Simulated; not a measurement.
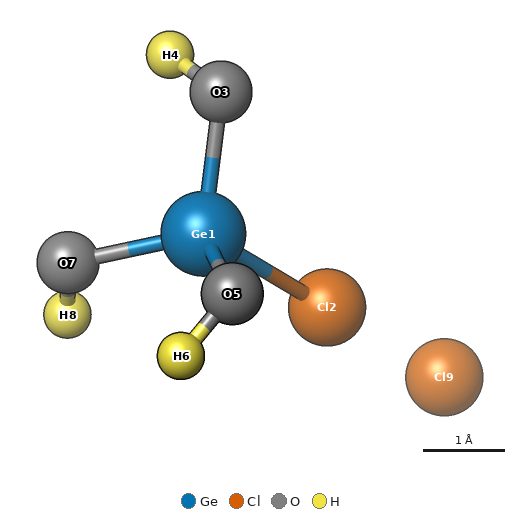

Figure 1. The structure as given in the input (ball-and-stick view, seen at a tilt; atoms are numbered from 1 in the order of the input). Sticks mark near contacts. Bond lengths as drawn: Cl–Ge 2.47 Å, Ge–O 1.77 Å and H–O 1.01 Å.

Geometry relaxation of GeH3Cl2O3

The run: geometry relaxation of GeH3Cl2O3, multiplicity 2. Method and program: UKS PBE/def2-SVP.

The input holds or restrains some coordinates. It belongs to a series of runs on one base structure; here: pulled along the bonds that form and break, towards end B. Figures and captions count atoms from 1; the log counts them from 0 in places.

### Input file
```yaml
crystal:
  periodic: [false, false, false]
  atoms:
    - { symbol: Ge, position_ang: [0.0, 0.0, 0.0] }
    - { symbol: Cl, position_ang: [0.0, 0.0, 2.47] }
    - { symbol: O, position_ang: [1.6691, 0.0, -0.5894] }
    - { symbol: H, position_ang: [1.9855, -0.9521, -0.7061] }
    - { symbol: O, position_ang: [-0.8337, 1.4443, -0.5894] }
    - { symbol: H, position_ang: [-1.7915, 1.2136, -0.8118] }
    - { symbol: O, position_ang: [-0.8337, -1.4443, -0.5894] }
    - { symbol: H, position_ang: [-1.2883, -1.91, 0.183] }
    - { symbol: Cl, position_ang: [0.0, 0.0, 4.81] }
magnetization:
  spin_polarized: true
  initial_magnetization: 1
basis:
  gaussian: { orbitals: def2-SVP }
hamiltonian:
  xc: pbe
relax:
  f_tol: 0.15
  max_steps: 25
  restrain:
    - { distance: [1, 8], at: 2.04, k: 30.0 }
    - { distance: [0, 1], at: 3.42, k: 30.0 }
output:
  orbitals: {}
```

Run as:
```bash
dft run input.yaml --threads 4 --pin off --max-ram 5120MiB --backend cpu --events-out ev --progress --plain --runs-dir out
```

### What the program printed
```
The last accepted step is kept in [file] (removed where the run ends without a failure and the disk answers)
Engine: dft, aarch64-unknown-linux-gnu
Functional definition: PBE
  parameter kappa = 0.804
  parameter beta = 0.06672455060314922
  exchange = pbe_x(kappa = kappa, mu = beta*pi^2/3)
  correlation = pbe_c(beta = beta)
1344 factors; their error is unknown
mean field evaluation 1: about -87694.8719 eV, gradient 6.5e1 eV
mean field evaluation 2: about -87590.3411 eV, gradient 1.6e2 eV
mean field evaluation 4: about -87707.0781 eV, gradient 1.9e1 eV
mean field evaluation 8: about -87709.4631 eV, gradient 6.8e-1 eV
mean field evaluation 16: about -87709.3926 eV, gradient 1.9e-3 eV
mean field evaluation 32: about -87708.9424 eV, gradient 1.3e0 eV
mean field -87709.39259467 eV, -3223.2607262924 hartree, gradient 2.8e-5 eV, S^2 0.752502; 4 other end points of the search recorded, 0 dependent functions left out
the calculation of the forces begins
reference -87709.39262964 eV, -3223.2607275778 hartree; 47, 46 occupied and 78, 79 virtual orbitals, 1344 factors
relax step   1: F+E_penalty+E_count = -87709.39259467 eV  Δ(F+E_penalty+E_count) = +0.000e0 eV  max|allowed force component| = 2.249e0 eV/Å  E_restraint = 14.88750000 eV  max|allowed force component, restraints' pulls added| = 3.525e1 eV/Å  Δτ_max = 0.0000 Å  (105 SCF iters, accepted)
  distance Cl 1 - Cl 8 = 2.3400 Å
  distance Ge 0 - Cl 1 = 2.4700 Å
these checks for a lower state are left out or cut short: starts, cluster_reference, orbital_swaps, neighbouring_geometries, increment
1344 factors; their error is unknown
mean field -87708.72389450 eV, -3223.2361520146 hartree, gradient 8.6e-5 eV, S^2 0.752484; 0 other end points of the search recorded, 0 dependent functions left out
the calculation of the forces begins
reference -87708.72393029 eV, -3223.2361533299 hartree; 47, 46 occupied and 78, 79 virtual orbitals, 1344 factors
relax step   2: F+E_penalty+E_count = -87708.72389450 eV  Δ(F+E_penalty+E_count) = +6.687e-1 eV  max|allowed force component| = 2.514e0 eV/Å  E_restraint = 5.41944104 eV  max|allowed force component, restraints' pulls added| = 1.844e1 eV/Å  Δτ_max = 0.1948 Å  (34 SCF iters, accepted)
  distance Cl 1 - Cl 8 = 2.1453 Å
  distance Ge 0 - Cl 1 = 2.8282 Å
these checks for a lower state are left out or cut short: starts, cluster_reference, orbital_swaps, neighbouring_geometries, increment
1344 factors; their error is unknown
mean field -87708.02983812 eV, -3223.2106459129 hartree, gradient 7.3e-5 eV, S^2 0.751655; 0 other end points of the search recorded, 0 dependent functions left out
the calculation of the forces begins
reference -87708.02987494 eV, -3223.2106472660 hartree; 47, 46 occupied and 78, 79 virtual orbitals, 1344 factors
relax step   3: F+E_penalty+E_count = -87708.02983812 eV  Δ(F+E_penalty+E_count) = +6.941e-1 eV  max|allowed force component| = 3.336e0 eV/Å  E_restraint = 0.75650973 eV  max|allowed force component, restraints' pulls added| = 3.443e0 eV/Å  Δτ_max = 0.1945 Å  (35 SCF iters, accepted)
  distance Cl 1 - Cl 8 = 2.0324 Å
  distance Ge 0 - Cl 1 = 3.1956 Å
these checks for a lower state are left out or cut short: starts, cluster_reference, orbital_swaps, neighbouring_geometries, increment
1344 factors; their error is unknown
mean field -87708.26821844 eV, -3223.2194062281 hartree, gradient 2.4e-5 eV, S^2 0.751680; 0 other end points of the search recorded, 0 dependent functions left out
the calculation of the forces begins
reference -87708.26825492 eV, -3223.2194075688 hartree; 47, 46 occupied and 78, 79 virtual orbitals, 1344 factors
relax step   4: F+E_penalty+E_count = -87708.26821844 eV  Δ(F+E_penalty+E_count) = -2.384e-1 eV  max|allowed force component| = 2.385e0 eV/Å  E_restraint = 0.08868286 eV  max|allowed force component, restraints' pulls added| = 1.080e0 eV/Å  Δτ_max = 0.1953 Å  (35 SCF iters, accepted)
  distance Cl 1 - Cl 8 = 2.0713 Å
  distance Ge 0 - Cl 1 = 3.3498 Å
these checks for a lower state are left out or cut short: starts, cluster_reference, orbital_swaps, neighbouring_geometries, increment
1344 factors; their error is unknown
mean field evaluation 64: about -87708.4453 eV, gradient 2.0e-4 eV
mean field -87708.44534142 eV, -3223.2259153776 hartree, gradient 1.5e-5 eV, S^2 0.751692; 0 other end points of the search recorded, 0 dependent functions left out
the calculation of the forces begins
reference -87708.44537764 eV, -3223.2259167086 hartree; 47, 46 occupied and 78, 79 virtual orbitals, 1344 factors
relax step   5: F+E_penalty+E_count = -87708.44534142 eV  Δ(F+E_penalty+E_count) = -1.771e-1 eV  max|allowed force component| = 1.222e0 eV/Å  E_restraint = 0.02279211 eV  max|allowed force component, restraints' pulls added| = 7.313e-1 eV/Å  Δτ_max = 0.2000 Å  (40 SCF iters, accepted)
  distance Cl 1 - Cl 8 = 2.0717 Å
  distance Ge 0 - Cl 1 = 3.3973 Å
these checks for a lower state are left out or cut short: starts, cluster_reference, orbital_swaps, neighbouring_geometries, increment
1344 factors; their error is unknown
mean field -87708.47023681 eV, -3223.2268302666 hartree, gradient 1.7e-5 eV, S^2 0.751679; 0 other end points of the search recorded, 0 dependent functions left out
the calculation of the forces begins
reference -87708.47027293 eV, -3223.2268315939 hartree; 47, 46 occupied and 78, 79 virtual orbitals, 1344 factors
relax step   6: F+E_penalty+E_count = -87708.47023681 eV  Δ(F+E_penalty+E_count) = -2.490e-2 eV  max|allowed force component| = 1.316e0 eV/Å  E_restraint = 0.01627792 eV  max|allowed force component, restraints' pulls added| = 2.168e-1 eV/Å  Δτ_max = 0.0672 Å  (34 SCF iters, accepted)
  distance Cl 1 - Cl 8 = 2.0695 Å
  distance Ge 0 - Cl 1 = 3.4053 Å
these checks for a lower state are left out or cut short: starts, cluster_reference, orbital_swaps, neighbouring_geometries, increment
1344 factors; their error is unknown
mean field -87708.48230456 eV, -3223.2272737481 hartree, gradient 1.3e-5 eV, S^2 0.751678; 0 other end points of the search recorded, 0 dependent functions left out
the calculation of the forces begins
reference -87708.48234066 eV, -3223.2272750747 hartree; 47, 46 occupied and 78, 79 virtual orbitals, 1344 factors
relax step   7: F+E_penalty+E_count = -87708.48230456 eV  Δ(F+E_penalty+E_count) = -1.207e-2 eV  max|allowed force component| = 1.349e0 eV/Å  E_restraint = 0.01653763 eV  max|allowed force component, restraints' pulls added| = 9.071e-2 eV/Å  Δτ_max = 0.0730 Å  (34 SCF iters, accepted)
  distance Cl 1 - Cl 8 = 2.0699 Å
  distance Ge 0 - Cl 1 = 3.4055 Å
1344 factors; their error is unknown
mean field evaluation 96: about -87708.4823 eV, gradient 5.8e-2 eV
```

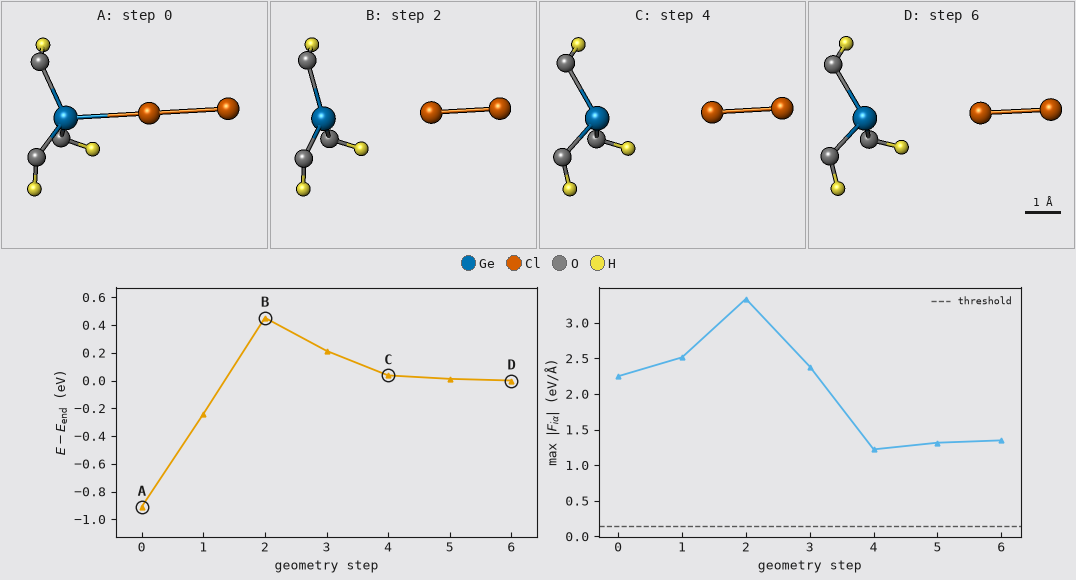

Figure 2. Frames of the restrained relaxation (ball-and-stick view, seen at a tilt) above the curves, on which the letters mark them (the first geometry is step 0 here and step 1 in the log).

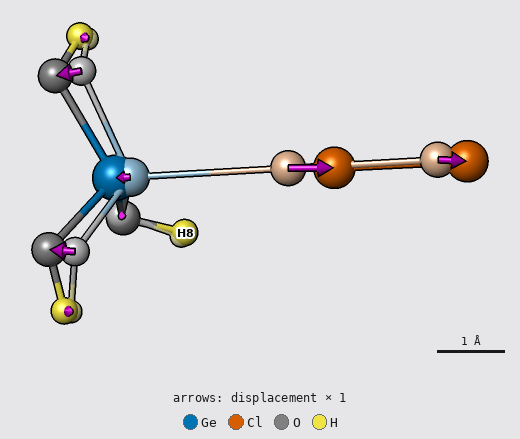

Figure 3. Start (faint) and end (solid) with the displacements as pink arrows, at true length (ball-and-stick view, seen at a tilt). The two geometries are laid on each other by the best rigid fit. The atom that moves furthest after the best rigid fit is Cl2 (0.71 Å). Largest moves by element: Cl 0.71 Å, O 0.42 Å, Ge 0.23 Å, H 0.15 Å. Among the contacts that change: Ge1–Cl2 2.470 → 3.405 Å, Cl2–Cl9 2.340 → 2.070 Å, Ge1–O7 1.769 → 1.812 Å, O3–H4 1.010 → 0.979 Å. Bonds break: Ge1–Cl2 (2.47 → 3.41 Å). Among the angles that change: O3–Ge1–O5 109.5° → 102.8°. Over 6 geometry steps the energy rises by 0.910 eV. The largest force component goes from 2.2 to 1.3 eV/Å. (Atoms are counted from 1 in the order of the input.)

```
mean field -87708.48230456 eV, -3223.2272737481 hartree, gradient 1.3e-5 eV, S^2 0.751678; 2 other end points of the search recorded, 0 dependent functions left out
the calculation of the forces begins
reference -87708.48234066 eV, -3223.2272750747 hartree; 47, 46 occupied and 78, 79 virtual orbitals, 1344 factors
Total energy: -87708.48234066 eV, -3223.2272750747 hartree
Atom 0 at     0.006525     0.017606    -0.230099 Å, force    -0.050740    -0.081312     0.487018 eV/Å
Atom 1 at    -0.042466    -0.054563     3.174281 Å, force     0.028053     0.046368    -1.348764 eV/Å
Atom 2 at     1.615300    -0.005157    -1.006883 Å, force     0.011158    -0.053268     0.007085 eV/Å
Atom 3 at     2.052485    -0.852924    -0.787811 Å, force     0.041570     0.046886    -0.027953 eV/Å
Atom 4 at    -0.783883     1.425305    -0.999916 Å, force    -0.090713    -0.040199    -0.003578 eV/Å
Atom 5 at    -1.752065     1.336779    -0.879583 Å, force     0.058101     0.072206    -0.023086 eV/Å
Atom 6 at    -0.889786    -1.517639    -0.582155 Å, force    -0.001907     0.017658     0.021505 eV/Å
Atom 7 at    -1.236620    -1.908637     0.245301 Å, force     0.024934     0.025481    -0.010873 eV/Å
Atom 8 at    -0.062090    -0.089270     5.243766 Å, force    -0.020457    -0.033819     0.898646 eV/Å
Dipole moment:    -0.247411    -0.373367    -0.099006 e Å
```

### Trajectory as extended XYZ (Å, eV, eV/Å), 7 frames, from step=1 to step=7
```
9
Properties=species:S:1:pos:R:3:forces:R:3 step=1 energy=-87709.39259
Ge    0.0000    0.0000    0.0000    0.1655   0.2052   1.1054
Cl    0.0000    0.0000    2.4700   -0.0359  -0.0508  -2.2493
O     1.6691    0.0000   -0.5894    0.4517  -1.0613  -0.1938
H     1.9855   -0.9521   -0.7061   -0.4770   1.2739   0.2453
O    -0.8337    1.4443   -0.5894   -1.1215  -0.0501  -0.3129
H    -1.7915    1.2136   -0.8118    1.3169   0.2422   0.3731
O    -0.8337   -1.4443   -0.5894   -0.8778  -1.0836   1.1660
H    -1.2883   -1.9100    0.1830    0.5860   0.5341  -1.0683
Cl    0.0000    0.0000    4.8100   -0.0079  -0.0096   0.9344
9
Properties=species:S:1:pos:R:3:forces:R:3 step=2 energy=-87708.72390
Ge    0.0001   -0.0001   -0.1634    0.0380  -0.0101   2.5145
Cl   -0.0005   -0.0007    2.6648   -0.0273  -0.0381  -2.4757
O     1.6887   -0.0033   -0.6013    0.8510  -0.5467  -0.6729
H     1.9846   -0.9466   -0.7047   -0.1300   0.6555   0.1196
O    -0.8463    1.4600   -0.6014   -0.8806   0.5408  -0.7297
H    -1.7867    1.2162   -0.8102    0.5881   0.2479   0.1682
O    -0.8480   -1.4686   -0.5983   -0.8176  -1.2312   0.0588
H    -1.2845   -1.9053    0.1812    0.3888   0.3982  -0.5395
Cl   -0.0001   -0.0001    4.8102   -0.0107  -0.0163   1.5566
9
Properties=species:S:1:pos:R:3:forces:R:3 step=3 energy=-87708.02984
Ge   -0.0014   -0.0035   -0.3363   -0.1177  -0.2236   3.3359
Cl   -0.0015   -0.0020    2.8593   -0.0209  -0.0296  -3.0611
O     1.7130   -0.0074   -0.6368    0.9054   0.0144  -0.9479
H     1.9937   -0.9437   -0.7053    0.1592   0.0191   0.0222
O    -0.8609    1.4802   -0.6368   -0.4141   0.8342  -0.9365
H    -1.7908    1.2274   -0.8116   -0.1236   0.1912  -0.0001
O    -0.8669   -1.5018   -0.6237   -0.5876  -1.0878  -0.8249
H    -1.2772   -1.8967    0.1763    0.2080   0.2964  -0.0590
Cl   -0.0007   -0.0011    4.8917   -0.0087  -0.0143   2.4714
9
Properties=species:S:1:pos:R:3:forces:R:3 step=4 energy=-87708.26822
Ge   -0.0023   -0.0044   -0.3342    0.0120   0.0384   2.3851
Cl   -0.0047   -0.0061    3.0156   -0.0094  -0.0127  -1.9659
O     1.7113   -0.0088   -0.7607    0.3310  -0.2193  -0.6074
H     2.0132   -0.9459   -0.7145    0.0172   0.2888  -0.0145
O    -0.8549    1.4849   -0.7578   -0.3127   0.1841  -0.6277
H    -1.8080    1.2445   -0.8224    0.1889   0.1945   0.0020
O    -0.8751   -1.5122   -0.6734   -0.3252  -0.6056  -0.5600
H    -1.2695   -1.8963    0.1373    0.1066   0.1464  -0.0167
Cl   -0.0026   -0.0041    5.0869   -0.0085  -0.0146   1.4048
9
Properties=species:S:1:pos:R:3:forces:R:3 step=5 energy=-87708.44534
Ge    0.0056    0.0141   -0.1916    0.2893   0.4953  -0.0507
Cl   -0.0195   -0.0285    3.2054    0.0120   0.0223  -1.2222
O     1.6520   -0.0029   -0.9515   -0.2588  -0.5786   0.3829
H     2.0089   -0.9111   -0.7701   -0.0827   0.5742  -0.1688
O    -0.8099    1.4499   -0.9462   -0.3413  -0.5319   0.2996
H    -1.7801    1.2563   -0.8756    0.5077   0.2379  -0.0972
O    -0.8659   -1.4872   -0.6792   -0.1261  -0.1793   0.1450
H    -1.2655   -1.9103    0.1085    0.0100  -0.0227  -0.0773
Cl   -0.0182   -0.0288    5.2771   -0.0100  -0.0172   0.7887
9
Properties=species:S:1:pos:R:3:forces:R:3 step=6 energy=-87708.47024
Ge    0.0080    0.0181   -0.2175    0.0183   0.0522   0.3452
Cl   -0.0324   -0.0436    3.1869    0.0188   0.0316  -1.3159
O     1.6360   -0.0002   -0.9730   -0.1009  -0.2080   0.1195
H     2.0246   -0.8813   -0.7776    0.0397   0.1896  -0.0818
O    -0.7951    1.4427   -0.9629   -0.1198  -0.2168   0.0846
H    -1.7620    1.2902   -0.8780    0.1379   0.1421  -0.0546
O    -0.8794   -1.5072   -0.6323   -0.0028   0.0165   0.0504
H    -1.2553   -1.9134    0.1749    0.0222   0.0153  -0.0203
Cl   -0.0369   -0.0538    5.2564   -0.0133  -0.0223   0.8728
9
Properties=species:S:1:pos:R:3:forces:R:3 step=7 energy=-87708.48230
Ge    0.0065    0.0176   -0.2301   -0.0507  -0.0813   0.4870
Cl   -0.0425   -0.0546    3.1743    0.0281   0.0464  -1.3488
O     1.6153   -0.0052   -1.0069    0.0112  -0.0533   0.0071
H     2.0525   -0.8529   -0.7878    0.0416   0.0469  -0.0280
O    -0.7839    1.4253   -0.9999   -0.0907  -0.0402  -0.0036
H    -1.7521    1.3368   -0.8796    0.0581   0.0722  -0.0231
O    -0.8898   -1.5176   -0.5822   -0.0019   0.0177   0.0215
H    -1.2366   -1.9086    0.2453    0.0249   0.0255  -0.0109
Cl   -0.0621   -0.0893    5.2438   -0.0205  -0.0338   0.8986
```

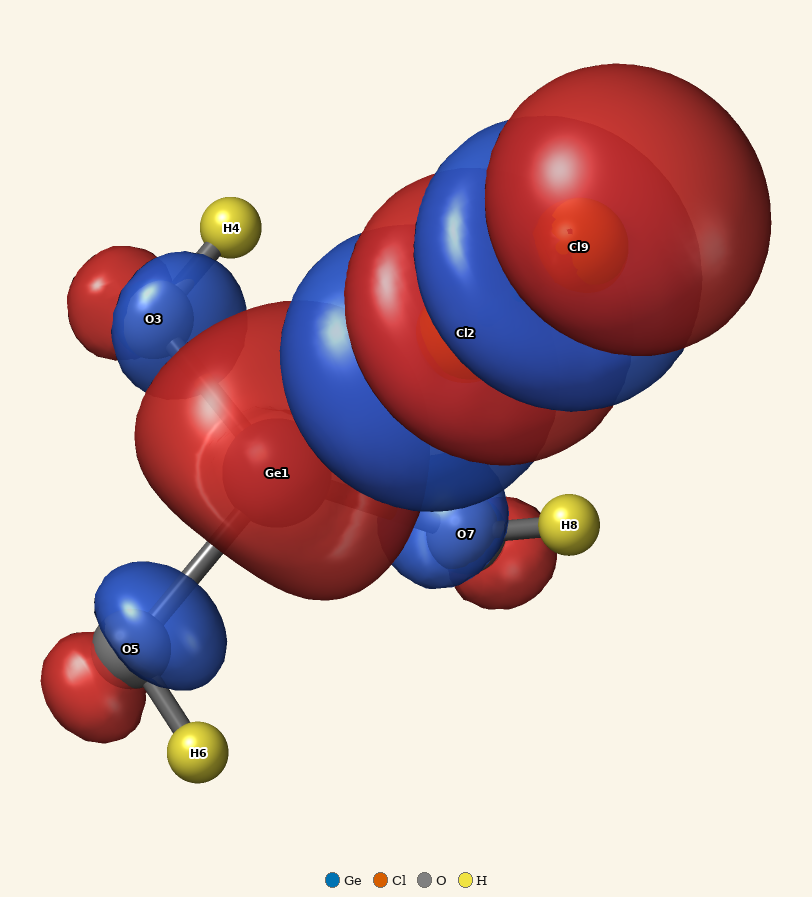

Figure 4. The LUMO (α) at ±0.08 Å⁻³ᐟ² (red and blue are the two phases), seen at an oblique angle. By Hirshfeld shares it lies mainly on Cl9 (40 %), Cl2 (40 %) and Ge1 (10 %). Its energy is −3.84 eV.

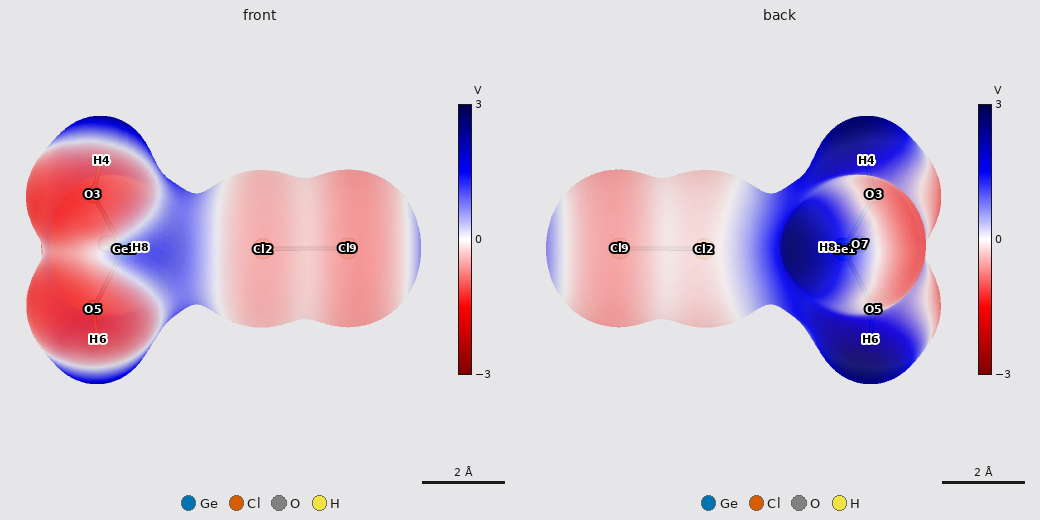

Figure 5. The electrostatic potential painted on the density surface at 0.002 e/bohr³, seen face on and from behind; the colour scale runs from red (negative) to blue (positive).

### Key numbers

```json
{"quantity": "outcome", "value": "converged under the restraints of the input"}
{"quantity": "total energy", "value": "−87708.4823 eV"}
{"quantity": "mean-field energy", "value": "−87708.4823 eV"}
{"quantity": "⟨S²⟩", "value": "0.752"}
{"quantity": "largest force (length of the vector) at the end, held atoms and coordinates included", "value": "1.350 eV/Å"}
{"quantity": "hardware", "value": "4 threads of Arm Neoverse V2, 24 GiB of memory available, shared host"}
{"quantity": "wall time", "value": "20 s (CPU time 77 s)"}
{"quantity": "peak memory", "value": "0.23 GiB"}
```
